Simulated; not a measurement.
Geometry relaxation of ScAgGe3

- system: ScAgGe3 (Pm-3m, 5 atoms in the cell)
- method: DFT r2SCAN, scalar-relativistic, plane waves, PAW, no spin polarisation

The structure was made by swapping elements on the sites of another compound; it need not be a known phase. It belongs to a series of runs on one base structure; here: cubic perovskite type (Pm-3m, No. 221). Figures and captions count atoms from 1; the log counts them from 0 in places.

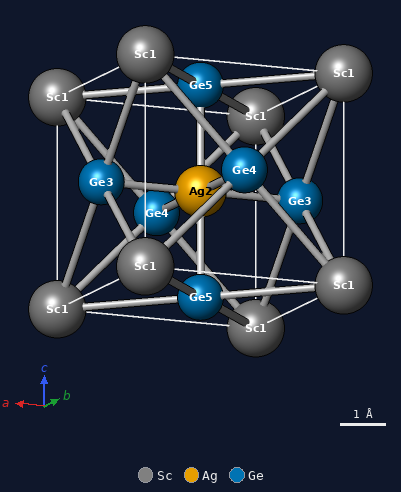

**Figure 1.** The input geometry (ball-and-stick view of the cell of the calculation, seen at an oblique angle; atoms are numbered from 1 in the order of the input). An atom can appear more than once, as a periodic image.

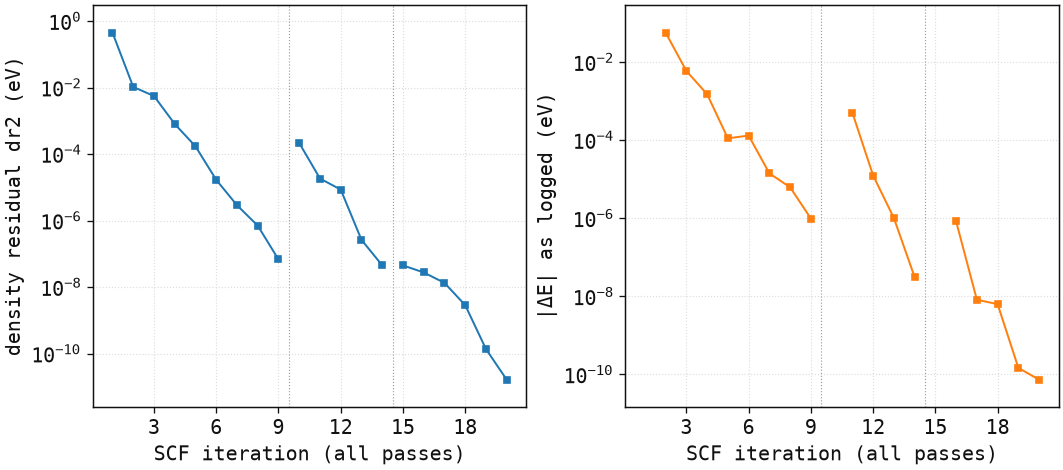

**Figure 2.** Convergence of the self-consistent field: density residual dr2 and size of the energy change against the SCF iteration. The dotted lines part the SCF passes of the relaxation: geometry steps, rejected trials and re-solves on a re-selected basis. The passes take 9, 5 and 6 iterations.

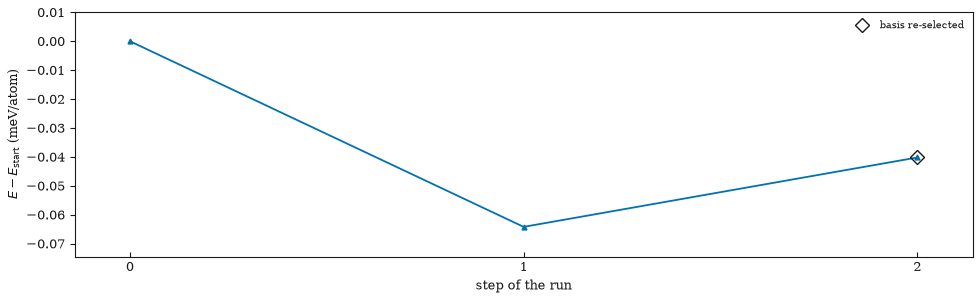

**Figure 3.** Progress of the relaxation, step by step (the first geometry is step 0 here and step 1 in the log). The energy falls by 0.1 meV per atom in 1 geometry step. All forces vanish by symmetry, so only the cell relaxes. The pressure goes from −0.19 to 0.00 GPa. No atom moves by more than 0.005 Å relative to the cell. Cell: a = b = c 4.917 → 4.912 Å (−0.1 %). Volume −0.3 %. The space group stays Pm-3m (No. 221). A last SCF at the same geometry on a re-selected plane-wave basis shifts the energy by +0.0 meV per atom.

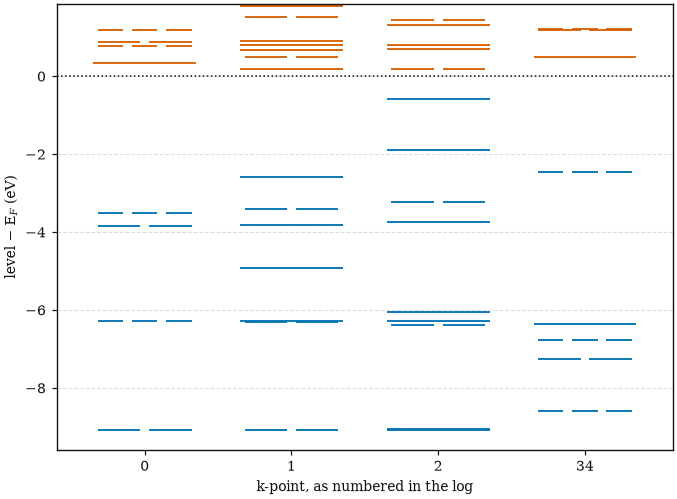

**Figure 4.** Kohn–Sham levels near the Fermi level (dotted) at the few k-points that the log prints; levels within 0.02 eV of each other stand side by side. The system is metallic on the full mesh.

These pictures come from the run below.

Input
```yaml
crystal:
  lattice:
    - [4.9172153762, 0.0, 0.0]
    - [0.0, 4.9172153762, 0.0]
    - [0.0, 0.0, 4.9172153762]
  atoms:
    - { symbol: Sc, position: [0.0, 0.0, 0.0] }
    - { symbol: Ag, position: [0.5, 0.5, 0.5] }
    - { symbol: Ge, position: [0.0, 0.5, 0.5] }
    - { symbol: Ge, position: [0.5, 0.0, 0.5] }
    - { symbol: Ge, position: [0.5, 0.5, 0.0] }
basis:
  ecutwfc: 500
kpoints:
  mp_grid: { grid: [8, 8, 8] }
hamiltonian:
  xc: r2scan
scf:
  occupations: { method: gaussian, width: 0.1 }
output:
  forces: true
  stress: true
  eigenvalues: true
relax:
  adjacent_minimum: "off"
  f_tol: 0.01
  max_steps: 80
  cell: { stress_tol: 0.05 }
```

Command:
```bash
dft run input.yaml --threads 1 --pin off --max-ram 2560MiB --backend cpu --events-out ev --progress --plain --runs-dir out
```

Output
```
Engine: dft, aarch64-unknown-linux-gnu
Pseudopotentials: kind: paw
Pseudopotential: Sc, paw, valence charge 11, recommended cutoff 500 eV (meta_gga), Sc.paw
Pseudopotential: Ag, paw, valence charge 19, recommended cutoff 500 eV (meta_gga), Ag.paw
Pseudopotential: Ge, paw, valence charge 14, recommended cutoff 500 eV (meta_gga), Ge.paw
Functional definition: r2SCAN
  parameter k0 = 0.174
  parameter k1 = 0.065
  parameter a1 = 4.9479
  exchange = r2scan_x(k0 = k0, k1 = k1, a1 = a1)
  correlation = r2scan_c
Crystal: 5 atoms, lattice volume = 118.893 Å³
Basis set: ecut = 500 eV, 2969 PW (Γ), exchange–correlation on 144×144×144 points (64 copies of the dense FFT grid, shifted against one another)
Bands: 44, of which v1, the nominal top of the filled ones, is band 36 counted from 1 (35 counted from 0)
Symmetry: 48 space group operations
Space group: Pm-3m (ITA 221), of the structure as read, at distance tolerance 4.9e-5 Å
k-points: 35 of 512
Non-local potential: Sc, projectors of the file, l = 0: 3, l = 1: 2, l = 2: 3, l = 3: 1
Non-local potential: Ag, projectors of the file, l = 0: 3, l = 1: 2, l = 2: 2, l = 3: 1
Non-local potential: Ge, projectors of the file, l = 0: 2, l = 1: 2, l = 2: 3, l = 3: 1
PAW form: soft (Blöchl's): semilocal exchange-correlation on the pseudo side does not see the compensation charge
PAW frozen core: Sc, regenerated for the run's functional (the file was generated under x = pbe(κ = 0.804, μ = 0.2195149727645171), c = pbe(β = 0.06672455060314922))
PAW frozen core: Ag, regenerated for the run's functional (the file was generated under x = pbe(κ = 0.804, μ = 0.2195149727645171), c = pbe(β = 0.06672455060314922))
PAW frozen core: Ge, regenerated for the run's functional (the file was generated under x = pbe(κ = 0.804, μ = 0.2195149727645171), c = pbe(β = 0.06672455060314922))
PAW one-centre angular grid: Sc, 590 points (default); XC on 160 Gauss nodes
PAW one-centre angular grid: Ag, 590 points (default); XC on 160 Gauss nodes
PAW one-centre angular grid: Ge, 590 points (default); XC on 160 Gauss nodes
Initial density: superposition of atomic densities (neutral atoms: chi_scale 0, normalization atom), corrected by the library's trained network
Initial wavefunctions: pseudopotential atomic-orbital guess
Functional: x = r2scan, c = r2scan; τ floored in thin density (d = 2e-4 eV/Å³)
SCF iter   1: F=—  HF=-22649.921705 eV  |F-HF|=—  |Δ(HF+E_count)|=         —  Δρ=1.28e-2  dr2=4.46e-1  dr2_τ=1.28e-2  ethr=1.77e-3  ⟨swp⟩=6.4  Hψ=5371  notcnv=0
preconditioner: auto → Kerker (q_TF=auto, 2.509 Å⁻¹)  [metal: Δε(μ)=0.017 eV  Ē_g=7.132 eV  σ=0.100 eV  W_gap=0.10  n_scr=26 (ndim 8)  ℏωp=17.4 eV  f_vac=0.000  D(μ)=3.71/eV (n_scr^D=26)]
SCF iter   2: F=—  HF=-22649.865145 eV  |F-HF|=—  |Δ(HF+E_count)|=   5.66e-2  Δρ=3.22e-3  dr2=1.04e-2  dr2_τ=5.34e-3  ethr=6.19e-4  ⟨swp⟩=2.5  Hψ=2393  notcnv=0  defer=82
SCF iter   3: F=—  HF=-22649.871056 eV  |F-HF|=—  |Δ(HF+E_count)|=   5.91e-3  Δρ=2.05e-3  dr2=5.55e-3  dr2_τ=2.90e-4  ethr=1.44e-5  ⟨swp⟩=2.3  Hψ=2712  notcnv=0  defer=82
SCF iter   4: F=—  HF=-22649.872552 eV  |F-HF|=—  |Δ(HF+E_count)|=   1.50e-3  Δρ=6.09e-4  dr2=7.99e-4  dr2_τ=2.88e-5  ethr=7.71e-6  ⟨swp⟩=2.0  Hψ=2764  notcnv=0  defer=82
SCF iter   5: F=—  HF=-22649.872441 eV  |F-HF|=—  |Δ(HF+E_count)|=   1.11e-4  Δρ=2.87e-4  dr2=1.70e-4  dr2_τ=3.94e-6  ethr=1.11e-6  ⟨swp⟩=2.0  Hψ=2218  notcnv=0  defer=82
SCF iter   6: F=—  HF=-22649.872571 eV  |F-HF|=—  |Δ(HF+E_count)|=   1.31e-4  Δρ=9.77e-5  dr2=1.67e-5  dr2_τ=5.69e-7  ethr=2.37e-7  ⟨swp⟩=2.0  Hψ=1921  notcnv=0  defer=82
SCF iter   7: F=—  HF=-22649.872586 eV  |F-HF|=—  |Δ(HF+E_count)|=   1.41e-5  Δρ=4.20e-5  dr2=2.88e-6  dr2_τ=5.26e-8  ethr=2.32e-8  ⟨swp⟩=2.0  Hψ=2589  notcnv=0  defer=82
SCF iter   8: F=—  HF=-22649.872592 eV  |F-HF|=—  |Δ(HF+E_count)|=   6.18e-6  Δρ=1.96e-5  dr2=6.99e-7  dr2_τ=1.60e-8  ethr=4.00e-9  ⟨swp⟩=2.0  Hψ=2569  notcnv=0  defer=82
SCF iter   9: F=-22649.872593 eV  HF=-22649.872593 eV  |F-HF|=8.76e-8  |Δ(HF+E_count)|=   9.79e-7  Δρ=7.54e-6  dr2=6.74e-8  dr2_τ=2.38e-9  ethr=1.39e-10  ⟨swp⟩=8.0  Hψ=7630  notcnv=0
SCF 1 converged in 9 iterations: F = -22649.872593 eV  dr2 = 6.74e-8
  greatest PAW one-centre occupation: 1.000 electrons in one spin orbital (limit 2), on the Ag atom at site 1 (counted from 0), in its partial waves of l = 0
relax step   1: F+E_penalty+E_count = -22649.87259284 eV  Δ(F+E_penalty+E_count) = +0.000e0 eV  max|allowed force component| = 1.084e-28 eV/Å  Δτ_max = 0.0000 Å  P = -0.188 GPa  Ω = 118.893 Å³  (9 SCF iters, dr2 threshold 1.00e-7 eV, accepted)
Crystal: 5 atoms, lattice volume = 118.545 Å³
Initial density: handed on by an earlier stage of this run
Initial wavefunctions: those handed on with the density
iter 1 solved again at ethr=2.45e-7 eV; its pass at ethr=3.10e-3 eV (dr2=1.77e-4 eV) is discarded
SCF iter   1: F=—  HF=-22649.872423 eV  |F-HF|=—  |Δ(HF+E_count)|=         —  Δρ=2.98e-4  dr2=2.14e-4  dr2_τ=2.89e-4  ethr=2.45e-7  ⟨swp⟩=2.0  Hψ=6317  notcnv=0
preconditioner: auto → Kerker (q_TF=auto, 2.511 Å⁻¹)  [metal: Δε(μ)=0.028 eV  Ē_g=17.620 eV  σ=0.100 eV  W_gap=0.16  n_scr=26 (ndim 8)  ℏωp=25.5 eV  f_vac=0.000  D(μ)=4.06/eV (n_scr^D=26)]
SCF iter   2: F=—  HF=-22649.872928 eV  |F-HF|=—  |Δ(HF+E_count)|=   5.05e-4  Δρ=1.06e-4  dr2=1.83e-5  dr2_τ=1.84e-6  ethr=2.45e-7  ⟨swp⟩=2.0  Hψ=2775  notcnv=0
SCF iter   3: F=—  HF=-22649.872915 eV  |F-HF|=—  |Δ(HF+E_count)|=   1.24e-5  Δρ=6.19e-5  dr2=8.50e-6  dr2_τ=2.81e-7  ethr=2.54e-8  ⟨swp⟩=1.0  Hψ=1540  notcnv=0
SCF iter   4: F=—  HF=-22649.872914 eV  |F-HF|=—  |Δ(HF+E_count)|=   1.01e-6  Δρ=1.16e-5  dr2=2.62e-7  dr2_τ=1.75e-8  ethr=1.18e-8  ⟨swp⟩=2.0  Hψ=2801  notcnv=0
SCF iter   5: F=-22649.872914 eV  HF=-22649.872914 eV  |F-HF|=5.37e-9  |Δ(HF+E_count)|=   3.10e-8  Δρ=5.79e-6  dr2=4.48e-8  dr2_τ=2.88e-9  ethr=1.22e-10  ⟨swp⟩=5.0  Hψ=5513  notcnv=0
SCF 2 converged in 5 iterations: F = -22649.872914 eV  dr2 = 4.48e-8
relax step   2: F+E_penalty+E_count = -22649.87291435 eV  Δ(F+E_penalty+E_count) = -3.215e-4 eV  max|allowed force component| = 1.596e-29 eV/Å  Δτ_max = 0.0000 Å  P = -0.003 GPa  Ω = 118.545 Å³  energy of the carried Pulay correction = +1.140e-4 eV  (5 SCF iters, dr2 threshold 8.80e-8 eV, accepted)
Initial wavefunctions: pseudopotential atomic-orbital guess (no wavefunctions were taken with the density)
iter 1 solved again at ethr=1.65e-7 eV; its pass at ethr=3.10e-3 eV (dr2=1.18e-4 eV) is discarded
SCF iter   1: F=—  HF=-22649.872795 eV  |F-HF|=—  |Δ(HF+E_count)|=         —  Δρ=7.30e-6  dr2=4.46e-8  dr2_τ=4.35e-8  ethr=1.65e-7  ⟨swp⟩=3.3  Hψ=8790  notcnv=0
eigensolver tolerance schedule: the retry pair's looser diagonalisation over-reported the residual by 2657.49 of it (diagonalisation noise at 0.16 of the residual, at the tolerance the schedule requests for it); recorded, not acted on — ethr = c·dr2/N_el stays at c = 1.0e-1
preconditioner: auto → Kerker (q_TF=auto, 2.511 Å⁻¹)  [metal: Δε(μ)=0.026 eV  Ē_g=17.623 eV  σ=0.100 eV  W_gap=0.15  n_scr=26 (ndim 8)  ℏωp=25.5 eV  f_vac=0.000  D(μ)=4.05/eV (n_scr^D=26)]
SCF iter   2: F=—  HF=-22649.872794 eV  |F-HF|=—  |Δ(HF+E_count)|=   8.30e-7  Δρ=4.53e-6  dr2=2.74e-8  dr2_τ=1.55e-9  ethr=6.19e-11  ⟨swp⟩=2.7  Hψ=2732  notcnv=0
SCF iter   3: F=—  HF=-22649.872794 eV  |F-HF|=—  |Δ(HF+E_count)|=   8.13e-9  Δρ=2.75e-6  dr2=1.33e-8  dr2_τ=4.39e-10  ethr=3.80e-11  ⟨swp⟩=1.0  Hψ=1541  notcnv=0
SCF iter   4: F=—  HF=-22649.872794 eV  |F-HF|=—  |Δ(HF+E_count)|=   6.28e-9  Δρ=8.68e-7  dr2=2.84e-9  dr2_τ=1.01e-10  ethr=1.85e-11  ⟨swp⟩=2.0  Hψ=2628  notcnv=0
SCF iter   5: F=—  HF=-22649.872794 eV  |F-HF|=—  |Δ(HF+E_count)|=  1.46e-10  Δρ=3.96e-7  dr2=1.36e-10  dr2_τ=1.94e-11  ethr=3.95e-12  ⟨swp⟩=2.1  Hψ=2048  notcnv=0
SCF iter   6: F=-22649.872794 eV  HF=-22649.872794 eV  |F-HF|=2.18e-11  |Δ(HF+E_count)|=  7.28e-11  Δρ=1.25e-7  dr2=1.63e-11  dr2_τ=3.08e-13  ethr=1.00e-12  ⟨swp⟩=4.7  Hψ=5687  notcnv=0
SCF 3 converged in 6 iterations: F = -22649.872794 eV  dr2 = 1.63e-11
relax step   3: F+E_penalty+E_count = -22649.87279409 eV  Δ(F+E_penalty+E_count) = +1.203e-4 eV  max|allowed force component| = 1.686e-29 eV/Å  Δτ_max = 0.0000 Å  P = -0.003 GPa  Ω = 118.545 Å³  stress off target by 3.21e-3 GPa  SCF on the basis re-selected at this cell (its energy is not comparable with the rows above)  (6 SCF iters)
basis re-selected at this cell: Δ(F+E_penalty+E_count) = +1.203e-4 eV, ΔP = -0.001 GPa vs the last step (what re-selecting the basis moved, of the pressure what is left beyond the Pulay correction that the steps carried, after the strain that the cell walked since its last selection, with what the two solves' SCF thresholds leave and, on support functions, any second-order correction that the steps lacked; it is no measure of the basis error at this ecutwfc). This SCF's stress stands 3.21e-3 GPa from its target on what of the cell is left free (relax.cell.stress_tol is 5.00e-2 GPa) and its largest allowed force component is 1.69e-29 eV/Å (relax.f_tol is 1.00e-2 eV/Å): within both
SCF converged after 6 iterations
Free energy (F): -22649.872794 eV
Harris-Foulkes:  -22649.872794 eV  (|F-HF|=2.18e-11)
Internal energy: -22649.852524 eV  (E = F + TS)
E sigma→0 (E₀):  -22649.862659 eV
Entropy (-TS):   -0.020270 eV (-4.054 meV/atom)
Fermi energy:    9.396807 eV
--- Per-component energies (eV) ---
  E_band       = -1060.353348
  E_kinetic    = 1113.554803
  E_local      = -11989.194985  (includes V_loc(G=0)·N_el)
  E_nonlocal   = 1411.428629
  E_hartree    = 5236.222092
  E_xc         = -483.385012
  E_vxc        = -606.657910  (∫ρ·V_xc dr)
  E_paw        = -10976.309222  (= ΣΔE_a)
  E_vpaw       = -1503.021315  (= ΣTr[D̂ρ^β])
  E_aug_tail   = 0.000121  (compensation charges beyond the density's cutoff)
  E_vtau       = 41.093223  (kinetic-family band-sum trace: ∫τ·v_τ [+ j·A + Jᵃ·Aᵃ] dr)
  E_ewald      = -6958.163850
  E_core_change = -4.005100  (= ΣΔE_core)
  E_smearing   = -0.020270  (= −TS)
  E_closure    = 0.000000  (closes the sum)
  Σ components = -22649.872794   (vs F -22649.872794, Δ=0.00e0)
--- Forces (eV/Å), atoms counted from 1 ---
  atom   1  Sc     0.00000000    -0.00000000    -0.00000000
  atom   2  Ag    -0.00000000    -0.00000000     0.00000000
  atom   3  Ge     0.00000000    -0.00000000     0.00000000
  atom   4  Ge    -0.00000000    -0.00000000    -0.00000000
  atom   5  Ge    -0.00000000    -0.00000000     0.00000000
  max |Σ_I F_I| component: 3.14e-29 eV/Å
--- Stress (GPa, compression-positive) ---
       -0.003211       0.000000       0.000000
        0.000000      -0.003211      -0.000000
        0.000000      -0.000000      -0.003211
  P = ⅓ Tr σ = -0.0032 GPa (-0.032 kbar)
--- Band table (eV; the first three rows and the last of 35) ---
  k-point 0: bands = ["-86.8338", "-49.4518", "-49.4518", "-49.4518", "-43.9095", "-21.4910", "-21.4910", "-21.4910", "-16.0232", "-16.0088", "-16.0088", "-15.9790", "-15.9790", "-15.9790", "-15.9353", "-15.9353", "-15.9353", "-15.9304", "-15.9304", "-15.9283", "-15.9283", "-15.9283", "-15.9098", "-2.0621", "0.3183", "0.3183", "3.1180", "3.1180", "3.1180", "5.5554", "5.5554", "5.8985", "5.8985", "5.8985", "9.7289", "10.1848", "10.1848", "10.1848", "10.2834", "10.2834", "10.5778", "10.5778", "10.5778", "11.6661"]
  k-point 1: bands = ["-86.8338", "-49.4519", "-49.4518", "-49.4518", "-43.9095", "-21.4913", "-21.4910", "-21.4910", "-16.0220", "-16.0088", "-16.0075", "-15.9790", "-15.9773", "-15.9773", "-15.9369", "-15.9369", "-15.9353", "-15.9303", "-15.9297", "-15.9283", "-15.9283", "-15.9283", "-15.9105", "-1.9767", "0.3209", "0.3290", "3.0876", "3.0876", "3.1189", "4.4680", "5.5806", "5.9784", "5.9784", "6.8229", "9.5724", "9.8792", "9.8792", "10.0714", "10.1874", "10.3136", "10.9135", "10.9135", "11.2090", "11.3069"]
  k-point 2: bands = ["-86.8338", "-49.4522", "-49.4518", "-49.4518", "-43.9095", "-21.4920", "-21.4910", "-21.4910", "-16.0199", "-16.0087", "-16.0037", "-15.9787", "-15.9723", "-15.9723", "-15.9413", "-15.9413", "-15.9353", "-15.9302", "-15.9285", "-15.9282", "-15.9282", "-15.9277", "-15.9123", "-1.7401", "0.3136", "0.3551", "3.0188", "3.0188", "3.1213", "3.3389", "5.6498", "6.1750", "6.1750", "7.5020", "8.8167", "9.5741", "9.5741", "10.0847", "10.1936", "10.7036", "10.8302", "10.8302", "11.3415", "11.7469"]
  k-point 34: bands = ["-86.8338", "-49.4525", "-49.4525", "-49.4525", "-43.9094", "-21.4925", "-21.4925", "-21.4925", "-15.9983", "-15.9983", "-15.9983", "-15.9584", "-15.9584", "-15.9584", "-15.9560", "-15.9560", "-15.9560", "-15.9376", "-15.9247", "-15.9247", "-15.9177", "-15.9177", "-15.9177", "0.7963", "0.7963", "0.7963", "2.1512", "2.1512", "2.6236", "2.6236", "2.6236", "3.0280", "6.9389", "6.9389", "6.9389", "9.8865", "10.5752", "10.5752", "10.6004", "10.6004", "10.6004", "13.3054", "13.3054", "13.3054"]
--- Relaxed structure (2 steps of the walk, 2 accepted, 1 SCFs on fresh bases) ---
  F+E_penalty+E_count = -22649.87279409 eV   max|allowed force component| = 1.686e-29 eV/Å   (the final SCF, on the basis selected at the relaxed cell)
  cell:  # Å, volume = 118.5447 Å³
    - [4.912403375809376, 6.419766481290787e-35, -3.2098832406453934e-35]
    - [6.419766481290787e-35, 4.912403375809376, 0.0]
    - [-3.2098832406453934e-35, 0.0, 4.912403375809376]
  atoms:
    - { symbol: Sc, position: [-1.6319618905558168e-37, -2.167449385894444e-38, -4.5898928171882344e-38] }
    - { symbol: Ag, position: [0.5, 0.5, 0.5] }
    - { symbol: Ge, position: [-1.6319618905558187e-37, 0.5, 0.5] }
    - { symbol: Ge, position: [0.5, -8.924791588976998e-39, 0.5] }
    - { symbol: Ge, position: [0.5, 0.5, 3.0599285447921517e-38] }
```

Trajectory as extended XYZ (Å, eV, eV/Å), 3 frames, from step=1 to step=3
```
5
Lattice="4.9172 0.0000 0.0000 0.0000 4.9172 0.0000 0.0000 0.0000 4.9172" Properties=species:S:1:pos:R:3:forces:R:3 step=1 energy=-22649.87259 pressure_GPa=-0.19
Sc    0.0000    0.0000    0.0000    0.0000   0.0000   0.0000
Ag    2.4586    2.4586    2.4586    0.0000   0.0000   0.0000
Ge    0.0000    2.4586    2.4586    0.0000   0.0000   0.0000
Ge    2.4586    0.0000    2.4586    0.0000   0.0000   0.0000
Ge    2.4586    2.4586    0.0000    0.0000   0.0000   0.0000
5
Lattice="4.9124 0.0000 0.0000 0.0000 4.9124 0.0000 0.0000 0.0000 4.9124" Properties=species:S:1:pos:R:3:forces:R:3 step=2 energy=-22649.87291 pressure_GPa=-0.00
Sc    0.0000    0.0000    0.0000    0.0000   0.0000   0.0000
Ag    2.4562    2.4562    2.4562    0.0000   0.0000   0.0000
Ge    0.0000    2.4562    2.4562    0.0000   0.0000   0.0000
Ge    2.4562    0.0000    2.4562    0.0000   0.0000   0.0000
Ge    2.4562    2.4562    0.0000    0.0000   0.0000   0.0000
5
Lattice="4.9124 0.0000 0.0000 0.0000 4.9124 0.0000 0.0000 0.0000 4.9124" Properties=species:S:1:pos:R:3:forces:R:3 step=3 energy=-22649.87279 pressure_GPa=-0.00
Sc    0.0000    0.0000    0.0000    0.0000   0.0000   0.0000
Ag    2.4562    2.4562    2.4562    0.0000   0.0000   0.0000
Ge    0.0000    2.4562    2.4562    0.0000   0.0000   0.0000
Ge    2.4562    0.0000    2.4562    0.0000   0.0000   0.0000
Ge    2.4562    2.4562    0.0000    0.0000   0.0000   0.0000
```

Summary

| quantity | value |
| --- | --- |
| outcome | converged |
| space group (tolerance 0.01 Å) | Pm-3m (221) |
| electrons treated | 72 |
| free energy | −22649.8728 eV |
| Fermi energy | 9.397 eV |
| gap on the k-point mesh | none (metallic) |
| pressure | 0.00 GPa |
| final volume | 118.54 Å³ |
| largest force (length of the vector) at the end | under 0.001 eV/Å |
| final cell | a = 4.912 Å, b = 4.912 Å, c = 4.912 Å, α = 90.00°, β = 90.00°, γ = 90.00° |
| hardware | 1 thread of Arm Neoverse V2, 24 GiB of memory available, shared host |
| wall time | 57 s |
| peak memory | 0.7 GiB |
